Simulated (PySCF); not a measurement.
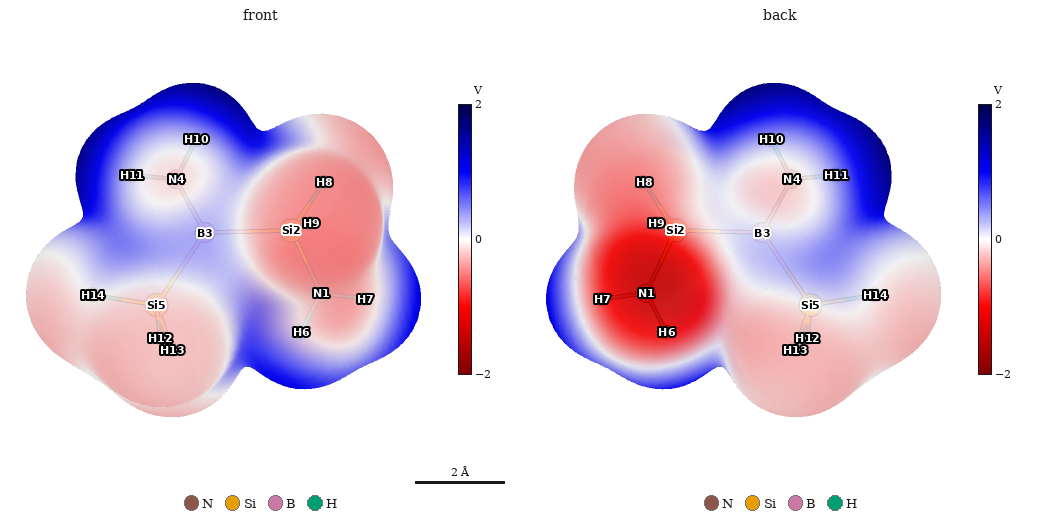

Figure. BH9N2Si2. The electrostatic potential painted on the density surface at 0.001 e/bohr³, seen from the front and from behind; red is negative and blue positive.

Geometry: GFN2-xTB.

Theory: PBE0/pcSseg-1, SCF density, gas phase, non-relativistic in PySCF.

Input

```
{"job": {"kind": "nmr", "xc": "PBE0", "basis": "pcSseg-1"}, "charge": 0, "multiplicity": 1}
N     -1.846771    -1.380836    -0.073658
Si    -1.484037     0.264729     0.334271
B      0.469442     0.501067     0.287347
N      1.033417     1.375373     1.201592
Si     1.677791    -0.397796    -0.983119
H     -1.355982    -1.798723    -0.847518
H     -2.811019    -1.670976    -0.096348
H     -2.150394     0.415521     1.646377
H     -2.222497     1.239135    -0.518550
H      0.510383     1.884209     1.898297
H      2.020881     1.576906     1.260876
H      1.411875    -0.072490    -2.398059
H      1.639028    -1.870851    -0.934059
H      3.107203    -0.065740    -0.799617
```

Command:

```sh
OMP_NUM_THREADS=1 python probes_run.py task.json out
```

Question: Where is the surface potential most negative and most positive?

Answer: The most negative region (about −1.4 V, or −32 kcal/mol for a unit charge) lies over N1, the most positive (about +1.6 V, or +37 kcal/mol for a unit charge) over H10 and H11. N1 is a likely acceptor of a hydrogen bond.

Question: What dipole moment does the calculation give?

Answer: Its dipole moment is 1.77 D.

Cost: the PBE0/pcSseg-1 NMR shielding run behind this (14 atoms in its input) took 17 s of wall time on one thread of Arm Neoverse V2, with a peak memory of 0.7 GiB. The host was shared, so the time is rough.
